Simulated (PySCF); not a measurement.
CsZn (charge +1)

```xyz
2

Cs    0.0000    0.0000   -1.2595
Zn    0.0000    0.0000    2.6185
```

Core potentials replace the inner electrons of Cs.

All numbers below come from PBE0/def2-SVPD, non-relativistic Hamiltonian with scalar-relativistic core potentials where named, at a bond length of 3.878 Å in PySCF.

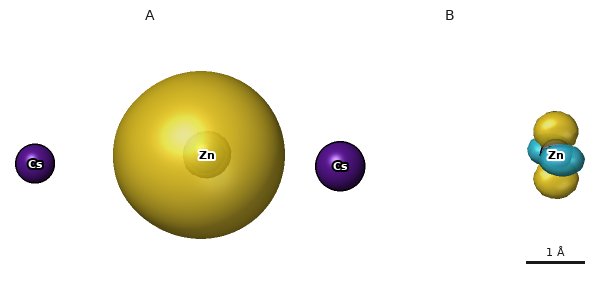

Figure 1. Two frontier orbitals, each drawn at the value that holds 80 % of its norm (yellow and cyan are the two phases), in no order; of a degenerate pair one member is drawn.

Q: Label each orbital by symmetry, say whether it is occupied, and order them by energy.

A: Orbital B: δ, occupied, −16.39 eV; almost wholly on Zn.
Orbital A: σ, occupied, −10.09 eV; mainly on Zn (95 %).

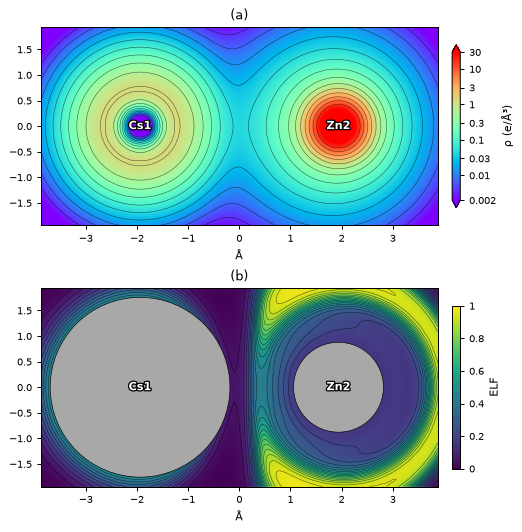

Figure 2. (a) electron density; (b) ELF on a plane that holds the molecular axis. Grey discs cover the atomic cores in the ELF map.

Q: Describe what can be read from this map.

A: The section cuts through Cs and Zn sites. Cs–Zn (3.88 Å): the density is about 0.04 e/Å³ at the midpoint; the ELF is about 0.05 at the midpoint.

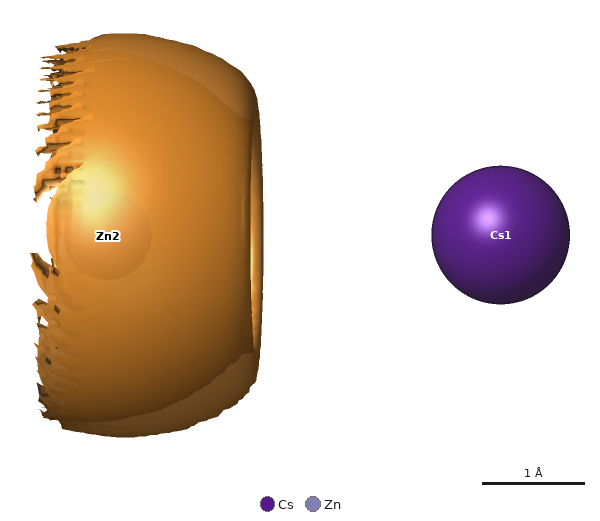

Figure 3. Isosurface of the electron localisation function at 0.75 (orange), seen from one side. Core shells and regions of very low density are left out.

Q: Where are the electrons localised?

A: At this value the surface marks out one region wrapped around Zn (its valence shell).
